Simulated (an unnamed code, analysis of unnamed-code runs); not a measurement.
## Preparing Li2O (Fm-3m) as a host crystal

Aim: the runs on the perfect crystal Li2O (Fm-3m) that a defect calculation needs first.

Main program and level: unnamed code; plane-wave PAW DFT, LDA; single point of the host's primitive cell on a dense mesh, in the first sound run; inputs show where later runs differ.

**1. The structure**

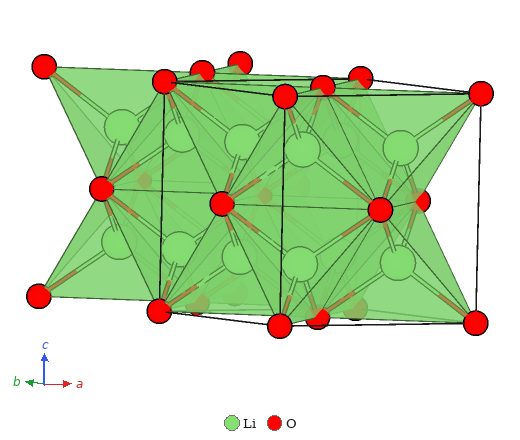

The starting structure, seen slightly off an axis (lithium green, oxygen red). 1×2×1 cells are drawn. This picture shows the conventional cell, with its axes. Some periodic images of atoms are drawn too.

**2. Primitive cell on a dense mesh**

A dense mesh gives the host's converged energy, against which the supercell's sampling is tested.

The input, dense/input.yaml:

```yaml
crystal:
  lattice:
    - [0.0, 2.2469539386, 2.2469539386]
    - [2.2469539386, 0.0, 2.2469539386]
    - [2.2469539386, 2.2469539386, 0.0]
  atoms:
    - { symbol: Li, position: [0.75, 0.75, 0.75] }
    - { symbol: Li, position: [0.25, 0.25, 0.25] }
    - { symbol: O, position: [0.0, 0.0, 0.0] }
basis:
  ecutwfc: 420
  xc_grid: 2
hamiltonian:
  xc: lda
kpoints:
  mp_grid: { grid: [11, 11, 11] }
scf:
  occupations: { method: fermi_dirac, width: 0.01 }
  max_iter: 80
```

Launch:

```
$ dft run input.yaml --threads 4 --pin off --max-ram 7536MiB --backend cpu --events-out ev --progress --plain --runs-dir out
```

Numbers of over 12 decimals in the logs are rounded to 6 here.

Log:

```text
Engine: dft, x86_64-unknown-linux-gnu
Pseudopotentials: kind: paw
Pseudopotential: Li, paw, valence charge 3, recommended cutoff 420 eV (normal), Li.paw
Pseudopotential: O, paw, valence charge 6, recommended cutoff 420 eV (normal), O.paw
Functional definition: SPW92
  exchange = slater_x
  correlation = pw_c
Crystal: 3 atoms, lattice volume = 22.689 Å³
Basis set: ecut = 420 eV, 459 PW (Γ), exchange–correlation on 48×48×48 points (8 copies of the dense FFT grid, shifted against one another)
Bands: 10, of which v1, the nominal top of the filled ones, is band 6 counted from 1 (5 counted from 0)
Symmetry: 48 space group operations
Space group: Fm-3m (ITA 225), of the structure as read, at distance tolerance 2.8e-5 Å
k-points: 56 of 1331
Non-local potential: Li, projectors of the file, l = 0: 3, l = 1: 2, l = 2: 1
Non-local potential: O, projectors of the file, l = 0: 2, l = 1: 2, l = 2: 1
PAW form: soft (Blöchl's): semilocal exchange-correlation on the pseudo side does not see the compensation charge
PAW frozen core: O, regenerated for the run's functional, and the local potential with it (the file was generated under x = pbe(κ = 0.804, μ = 0.219515), c = pbe(β = 0.066725))
PAW one-centre angular grid: Li, 110 points (default); XC on 64 Gauss nodes
PAW one-centre angular grid: O, 110 points (default); XC on 64 Gauss nodes
Initial density: superposition of atomic densities (neutral atoms: chi_scale 0, normalization atom), corrected by the library's trained network
Initial wavefunctions: pseudopotential atomic-orbital guess
Functional: x = slater, c = lda
SCF iter   1: F=—  HF=-961.945811 eV  |F-HF|=—  |Δ(HF+E_count)|=         —  Δρ=1.68e-2  dr2=5.45e-2  ethr=1.77e-3  ⟨swp⟩=4.7  Hψ=3197  notcnv=0
preconditioner: auto → none  [insulator: Δε(μ)=4.795 eV  Ē_g=16.236 eV  σ=0.010 eV  W_gap=1.00  n_scr=8 (ndim 8)  ℏωp=22.0 eV  f_vac=0.000  D(μ)=0.00/eV (n_scr^D=0)  ε∞_Penn≈2.8]
SCF iter   2: F=—  HF=-961.924174 eV  |F-HF|=—  |Δ(HF+E_count)|=   2.16e-2  Δρ=5.48e-3  dr2=6.17e-3  ethr=4.55e-4  ⟨swp⟩=2.0  Hψ=1201  notcnv=0
SCF iter   3: F=—  HF=-961.920985 eV  |F-HF|=—  |Δ(HF+E_count)|=   3.19e-3  Δρ=6.59e-4  dr2=5.12e-5  ethr=5.14e-5  ⟨swp⟩=2.2  Hψ=1112  notcnv=0
SCF iter   4: F=—  HF=-961.920966 eV  |F-HF|=—  |Δ(HF+E_count)|=   1.89e-5  Δρ=5.39e-5  dr2=6.13e-7  ethr=4.27e-7  ⟨swp⟩=1.6  Hψ=668  notcnv=0
iter 5 did not close the SCF: its close was put off for the readings that it lacked (scf_convergence_deferred on its scf_iter line)
SCF iter   5: F=-961.920966 eV  HF=-961.920966 eV  |F-HF|=4.83e-9  |Δ(HF+E_count)|=   3.28e-8  Δρ=9.24e-6  dr2=9.94e-9  ethr=5.11e-9  ⟨swp⟩=2.1  Hψ=736  notcnv=0
SCF iter   6: F=-961.920966 eV  HF=-961.920966 eV  |F-HF|=5.79e-11  |Δ(HF+E_count)|=  7.30e-11  Δρ=8.60e-7  dr2=1.02e-10  ethr=8.28e-11  ⟨swp⟩=1.0  Hψ=1520  notcnv=0
SCF 1 converged in 6 iterations: F = -961.920966 eV  dr2 = 1.02e-10
  greatest PAW one-centre occupation: 1.001 electrons in one spin orbital (limit 2), on the Li atom at site 1 (counted from 0), in its partial waves of l = 0
SCF converged after 6 iterations
Free energy (F): -961.920966 eV
Harris-Foulkes:  -961.920966 eV  (|F-HF|=5.79e-11)
Internal energy: -961.920966 eV  (E = F + TS)
E sigma→0 (E₀):  -961.920966 eV
Fermi energy:    5.659431 eV
--- Per-component energies (eV) ---
  E_band       = -166.239992
  E_kinetic    = 223.152219
  E_local      = -547.003717  (includes V_loc(G=0)·N_el)
  E_nonlocal   = -15.471012
  E_hartree    = 178.737657
  E_xc         = -96.296023
  E_vxc        = -124.285506  (∫ρ·V_xc dr)
  E_paw        = -184.548172  (= ΣΔE_a)
  E_vpaw       = -60.110028  (= ΣTr[D̂ρ^β])
  E_aug_tail   = 0.002554  (compensation charges beyond the density's cutoff)
  E_ewald      = -520.591394
  E_core_change = 0.096921  (= ΣΔE_core)
  E_smearing   = -0.000000  (= −TS)
  E_closure    = -0.000000  (closes the sum)
  Σ components = -961.920966   (vs F -961.920966, Δ=0.00e0)
```

The job ended after 0.23 s (4 threads of AMD EPYC 9B14 (Zen 4), shared host; peak memory 0.33 GiB).

**3. Self-consistent run**

This step: plane-wave PAW DFT, LDA; single point of the defect-free supercell, a test of its k-points (unnamed code).

System of this step: Li2O (Fm-3m). The cell holds 96 atoms: 64 Li and 32 O. Its edges and angles: a = 8.988 Å, b = 8.988 Å, c = 8.988 Å, α = 90.0°, β = 90.0°, γ = 90.0°.

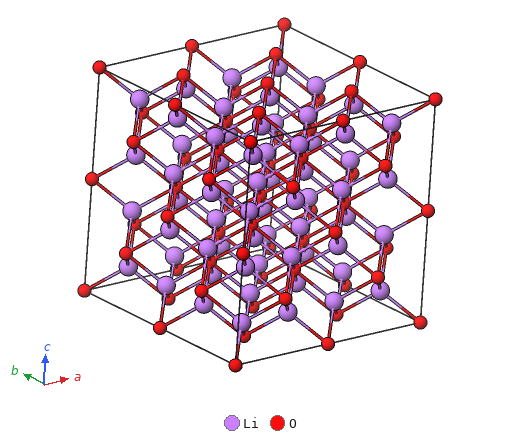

The cell of this step (lithium purple, oxygen red). Some periodic images of atoms are drawn too.

The input, pristine.sampling/input.yaml:

```yaml
crystal:
  lattice:
    - [8.9878157545, 0.0, 0.0]
    - [0.0, 8.9878157545, 0.0]
    - [0.0, 0.0, 8.9878157545]
  atoms:
    - { symbol: Li, position: [0.125, 0.125, 0.375] }
    - { symbol: Li, position: [0.125, 0.375, 0.125] }
    - { symbol: Li, position: [0.375, 0.125, 0.125] }
    - { symbol: Li, position: [0.375, 0.375, 0.375] }
    - { symbol: Li, position: [0.125, 0.125, 0.125] }
    - { symbol: Li, position: [0.125, 0.375, 0.375] }
    - { symbol: Li, position: [0.375, 0.125, 0.375] }
    - { symbol: Li, position: [0.375, 0.375, 0.125] }
    - { symbol: O, position: [0.0, 0.0, 0.0] }
    - { symbol: O, position: [0.0, 0.25, 0.25] }
    - { symbol: O, position: [0.25, 0.0, 0.25] }
    - { symbol: O, position: [0.25, 0.25, 0.0] }
    - { symbol: Li, position: [0.125, 0.125, 0.875] }
    - { symbol: Li, position: [0.125, 0.375, 0.625] }
    - { symbol: Li, position: [0.375, 0.125, 0.625] }
    - { symbol: Li, position: [0.375, 0.375, 0.875] }
    - { symbol: Li, position: [0.125, 0.125, 0.625] }
    - { symbol: Li, position: [0.125, 0.375, 0.875] }
    - { symbol: Li, position: [0.375, 0.125, 0.875] }
    - { symbol: Li, position: [0.375, 0.375, 0.625] }
    - { symbol: O, position: [0.0, 0.0, 0.5] }
    - { symbol: O, position: [0.0, 0.25, 0.75] }
    - { symbol: O, position: [0.25, 0.0, 0.75] }
    - { symbol: O, position: [0.25, 0.25, 0.5] }
    - { symbol: Li, position: [0.125, 0.625, 0.375] }
    - { symbol: Li, position: [0.125, 0.875, 0.125] }
    - { symbol: Li, position: [0.375, 0.625, 0.125] }
    - { symbol: Li, position: [0.375, 0.875, 0.375] }
    - { symbol: Li, position: [0.125, 0.625, 0.125] }
    - { symbol: Li, position: [0.125, 0.875, 0.375] }
[... 60 atom lines left out ...]
    - { symbol: Li, position: [0.875, 0.625, 0.875] }
    - { symbol: Li, position: [0.875, 0.875, 0.625] }
    - { symbol: O, position: [0.5, 0.5, 0.5] }
    - { symbol: O, position: [0.5, 0.75, 0.75] }
    - { symbol: O, position: [0.75, 0.5, 0.75] }
    - { symbol: O, position: [0.75, 0.75, 0.5] }
basis:
  ecutwfc: 420
  xc_grid: 2
hamiltonian:
  xc: lda
kpoints:
  mp_grid: { grid: [1, 1, 1] }
scf:
  occupations: { method: fermi_dirac, width: 0.01 }
  max_iter: 80
```

Log:

```text
[...]
Crystal: 96 atoms, lattice volume = 726.043 Å³
Basis set: ecut = 420 eV, 14147 PW (Γ), exchange–correlation on 128×128×128 points (8 copies of the dense FFT grid, shifted against one another)
Bands: 288, of which v1, the nominal top of the filled ones, is band 192 counted from 1 (191 counted from 0)
Symmetry: 1536 space group operations
[...]
k-points: 1
[...]
SCF iter   1: F=—  HF=-30781.970779 eV  |F-HF|=—  |Δ(HF+E_count)|=         —  Δρ=1.65e-2  dr2=1.69e0  ethr=1.77e-3  ⟨swp⟩=6.0  Hψ=1255  notcnv=0  defer=25
[...]
SCF iter   3: F=—  HF=-30781.204531 eV  |F-HF|=—  |Δ(HF+E_count)|=   1.02e-1  Δρ=1.11e-3  dr2=7.06e-3  ethr=4.88e-5  ⟨swp⟩=3.0  Hψ=393  notcnv=0  defer=26
automatic band count: iteration 3 solves 222 bands in place of 288: the levels show a gap, and the empty bands left out lie too high to hold charge; the band table lists the bands solved (type scf.n_extra_bands for more)
SCF iter   4: F=—  HF=-30781.202670 eV  |F-HF|=—  |Δ(HF+E_count)|=   1.86e-3  Δρ=2.34e-4  dr2=2.69e-4  ethr=1.84e-6  ⟨swp⟩=2.0  Hψ=257  notcnv=0  defer=26
[...]
SCF iter   6: F=-30781.203563 eV  HF=-30781.203563 eV  |F-HF|=6.52e-9  |Δ(HF+E_count)|=   6.06e-7  Δρ=2.30e-6  dr2=2.23e-8  ethr=1.89e-10  ⟨swp⟩=2.0  Hψ=418  notcnv=0
SCF 1 converged in 6 iterations: F = -30781.203563 eV  dr2 = 2.23e-8
[...]
SCF converged after 6 iterations
Free energy (F): -30781.203563 eV
[...]
Internal energy: -30781.203563 eV  (E = F + TS)
E sigma→0 (E₀):  -30781.203563 eV
Fermi energy:    5.628498 eV
[...]
```

Elapsed: 2.1 s, on 4 threads; peak memory 0.89 GiB; 6.9 s of CPU time.

Numbers from this step:

- energy over dense mesh: 0.002785 eV/atom

**4. Defect free supercell relaxed from its symmetric sites**

This cell, the one that will hold the defects, is built from the relaxed host. Symmetry fixes every atom, so this run gives the energy of the symmetric cell at the supercell's k-points, the reference for the test of stability.

This step: plane-wave PAW DFT, LDA; relaxation of the defect-free supercell from its symmetric sites (unnamed code).

pristine.symmetric/input.yaml, as its differences from pristine.sampling/input.yaml of step 3:

```diff
@@ -53 +53,12 @@
   max_iter: 80
+output:
+  forces: true
+relax:
+  f_tol: 0.01
+  max_steps: 60
+  escape_saddle: false
+checkpoint:
+  write: "../pristine.symmetric.run"
+  compress: false
+  write_wavefunctions: false
+  write_every: 100000
```

Log:

```text
[... repeated set-up lines and file paths are left out, and long positions are rounded to six places ...]
[...]
Crystal: 96 atoms, lattice volume = 726.043 Å³
Basis set: ecut = 420 eV, 14147 PW (Γ), exchange–correlation on 128×128×128 points (8 copies of the dense FFT grid, shifted against one another)
Bands: 288, of which v1, the nominal top of the filled ones, is band 192 counted from 1 (191 counted from 0)
Symmetry: 1536 space group operations
[...]
k-points: 1
[...]
SCF iter   1: F=—  HF=-30781.970744 eV  |F-HF|=—  |Δ(HF+E_count)|=         —  Δρ=1.65e-2  dr2=1.69e0  ethr=1.77e-3  ⟨swp⟩=6.0  Hψ=1255  notcnv=0  defer=26
[...]
SCF iter   7: F=-30781.203563 eV  HF=-30781.203563 eV  |F-HF|=4.44e-10  |Δ(HF+E_count)|=   1.20e-8  Δρ=3.37e-7  dr2=1.01e-9  ethr=5.53e-12  ⟨swp⟩=2.0  Hψ=613  notcnv=0
SCF 1 converged in 7 iterations: F = -30781.203563 eV  dr2 = 1.01e-9
[...]
relax step   1: F+E_penalty+E_count = -30781.20356347 eV  Δ(F+E_penalty+E_count) = +0.000e0 eV  max|allowed force component| = 5.832e-24 eV/Å  Δτ_max = 0.0000 Å  (7 SCF iters, accepted)
SCF converged after 7 iterations
Free energy (F): -30781.203563 eV
[...]
Internal energy: -30781.203563 eV  (E = F + TS)
E sigma→0 (E₀):  -30781.203563 eV
Fermi energy:    5.628489 eV
[...]
--- Relaxed structure (1 steps of the walk, 1 accepted, 0 SCFs on fresh bases) ---
  F+E_penalty+E_count = -30781.20356347 eV   max|allowed force component| = 5.832e-24 eV/Å
  atoms:
    - { symbol: Li, position: [0.125000, 0.125000, 0.375] }
    - { symbol: Li, position: [0.125000, 0.375, 0.125000] }
    - { symbol: Li, position: [0.375, 0.125000, 0.125000] }
    - { symbol: Li, position: [0.375, 0.375, 0.375] }
    - { symbol: Li, position: [0.125000, 0.125000, 0.125000] }
    - { symbol: Li, position: [0.125000, 0.375, 0.375] }
    - { symbol: Li, position: [0.375, 0.125000, 0.375] }
    - { symbol: Li, position: [0.375, 0.375, 0.125000] }
    - { symbol: O, position: [0.0, 0.0, 0.0] }
    - { symbol: O, position: [0.0, 0.250000, 0.250000] }
    - { symbol: O, position: [0.250000, 0.0, 0.250000] }
    - { symbol: O, position: [0.250000, 0.250000, 0.0] }
    - { symbol: Li, position: [0.125000, 0.125000, 0.875] }
    - { symbol: Li, position: [0.125000, 0.375, 0.625000] }
    - { symbol: Li, position: [0.375, 0.125000, 0.625000] }
    - { symbol: Li, position: [0.375, 0.375, 0.875] }
    - { symbol: Li, position: [0.125000, 0.125000, 0.625000] }
    - { symbol: Li, position: [0.125000, 0.375, 0.875] }
    - { symbol: Li, position: [0.375, 0.125000, 0.875] }
    - { symbol: Li, position: [0.375, 0.375, 0.625000] }
    - { symbol: O, position: [0.0, 0.0, 0.500000] }
    - { symbol: O, position: [0.0, 0.250000, 0.75] }
    - { symbol: O, position: [0.250000, 0.0, 0.75] }
    - { symbol: O, position: [0.250000, 0.250000, 0.500000] }
    - { symbol: Li, position: [0.125000, 0.625000, 0.375] }
    - { symbol: Li, position: [0.125000, 0.875, 0.125000] }
    - { symbol: Li, position: [0.375, 0.625000, 0.125000] }
    - { symbol: Li, position: [0.375, 0.875, 0.375] }
    - { symbol: Li, position: [0.125000, 0.625000, 0.125000] }
    - { symbol: Li, position: [0.125000, 0.875, 0.375] }
    - { symbol: Li, position: [0.375, 0.625000, 0.375] }
    - { symbol: Li, position: [0.375, 0.875, 0.125000] }
    - { symbol: O, position: [0.0, 0.500000, 0.0] }
    - { symbol: O, position: [0.0, 0.75, 0.250000] }
    - { symbol: O, position: [0.250000, 0.500000, 0.250000] }
    - { symbol: O, position: [0.250000, 0.75, 0.0] }
    - { symbol: Li, position: [0.125000, 0.625000, 0.875] }
    - { symbol: Li, position: [0.125000, 0.875, 0.625000] }
    - { symbol: Li, position: [0.375, 0.625000, 0.625000] }
    - { symbol: Li, position: [0.375, 0.875, 0.875] }
    - { symbol: Li, position: [0.125000, 0.625000, 0.625000] }
    - { symbol: Li, position: [0.125000, 0.875, 0.875] }
    - { symbol: Li, position: [0.375, 0.625000, 0.875] }
    - { symbol: Li, position: [0.375, 0.875, 0.625000] }
    - { symbol: O, position: [0.0, 0.500000, 0.500000] }
    - { symbol: O, position: [0.0, 0.75, 0.75] }
    - { symbol: O, position: [0.250000, 0.500000, 0.75] }
    - { symbol: O, position: [0.250000, 0.75, 0.500000] }
    - { symbol: Li, position: [0.625000, 0.125000, 0.375] }
    - { symbol: Li, position: [0.625000, 0.375, 0.125000] }
    - { symbol: Li, position: [0.875, 0.125000, 0.125000] }
    - { symbol: Li, position: [0.875, 0.375, 0.375] }
    - { symbol: Li, position: [0.625000, 0.125000, 0.125000] }
    - { symbol: Li, position: [0.625000, 0.375, 0.375] }
    - { symbol: Li, position: [0.875, 0.125000, 0.375] }
    - { symbol: Li, position: [0.875, 0.375, 0.125000] }
    - { symbol: O, position: [0.500000, 0.0, 0.0] }
    - { symbol: O, position: [0.500000, 0.250000, 0.250000] }
    - { symbol: O, position: [0.75, 0.0, 0.250000] }
    - { symbol: O, position: [0.75, 0.250000, 0.0] }
[...]
- { symbol: O, position: [0.500000, 0.0, 0.500000] }
    - { symbol: O, position: [0.500000, 0.250000, 0.75] }
    - { symbol: O, position: [0.75, 0.0, 0.75] }
    - { symbol: O, position: [0.75, 0.250000, 0.500000] }
[...]
- { symbol: Li, position: [0.625000, 0.625000, 0.125000] }
    - { symbol: Li, position: [0.625000, 0.875, 0.375] }
    - { symbol: Li, position: [0.875, 0.625000, 0.375] }
    - { symbol: Li, position: [0.875, 0.875, 0.125000] }
    - { symbol: O, position: [0.500000, 0.500000, 0.0] }
    - { symbol: O, position: [0.500000, 0.75, 0.250000] }
    - { symbol: O, position: [0.75, 0.500000, 0.250000] }
    - { symbol: O, position: [0.75, 0.75, 0.0] }
    - { symbol: Li, position: [0.625000, 0.625000, 0.875] }
    - { symbol: Li, position: [0.625000, 0.875, 0.625000] }
    - { symbol: Li, position: [0.875, 0.625000, 0.625000] }
    - { symbol: Li, position: [0.875, 0.875, 0.875] }
    - { symbol: Li, position: [0.625000, 0.625000, 0.625000] }
    - { symbol: Li, position: [0.625000, 0.875, 0.875] }
    - { symbol: Li, position: [0.875, 0.625000, 0.875] }
    - { symbol: Li, position: [0.875, 0.875, 0.625000] }
    - { symbol: O, position: [0.500000, 0.500000, 0.500000] }
    - { symbol: O, position: [0.500000, 0.75, 0.75] }
    - { symbol: O, position: [0.75, 0.500000, 0.75] }
    - { symbol: O, position: [0.75, 0.75, 0.500000] }
```

It took 2.9 s on 4 threads; peak memory 0.93 GiB; 9.5 s of CPU time.

The forces vanish from the start, and no atom moves.

[end of part 1 of 2]

[Logs are printed without paths, hosts, clocks, repeated set-up lines and the standing remarks that a program may print on its own settings, such as how far it seeks lower states.]

[Hosts, paths, dates, database ids (printed as entryN), source tags and the programs' standing remarks are cut or masked in the printed files.]

[Runs of the host that timed out are not shown.]

[For some hosts the program warned that the k-mesh of the response run may be too coarse for force constants and the static dielectric constant; such warnings are not always shown.]
